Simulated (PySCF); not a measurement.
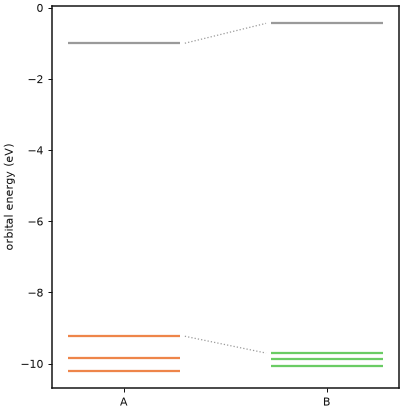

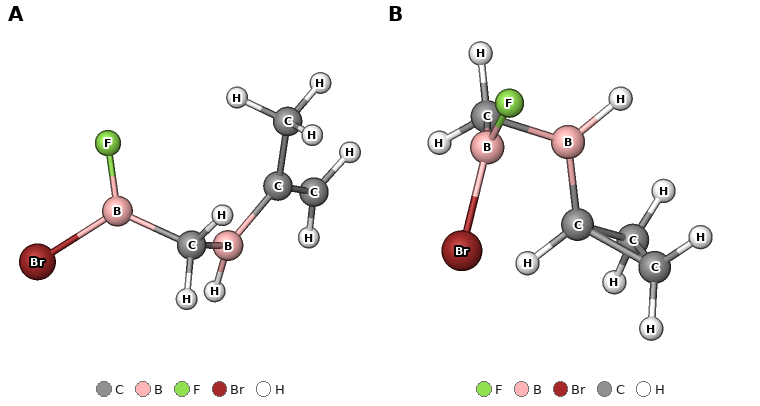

Related molecules: A is C₄H₈B₂BrF, SMILES C=C(C)BCB(F)Br; B is C₄H₈B₂BrF, SMILES FB(Br)CBC1CC1. Frontier orbital energies, CAM-B3LYP/def2-SVPD in PySCF 2.14.0, at a GFN2-xTB geometry (no frequency check); drawn are at most three filled levels and, in grey, the LUMO with any level within 0.03 eV of it; dotted lines join the HOMOs and the LUMOs.

Question: What does the change do to the frontier levels?

Answer: From A to B the HOMO falls by 0.47 eV and the LUMO rises by 0.56 eV, so the separation goes from 8.23 to 9.26 eV.

Caveats, for all or some of the runs: one conformer of a flexible molecule; spin-orbit coupling is left out, and with Br it can shift these levels and split any degenerate set; the tight-binding geometry is rougher than a DFT one and adds to the error.

Cost: of two timed runs behind this (TDDFT CAM-B3LYP/def2-SVPD; inputs of 16 atoms), the shorter took 2.3 min of wall time and the longer 2.6 min, on one thread of Arm Neoverse N1. The hosts were shared with other jobs, which can slow a run.
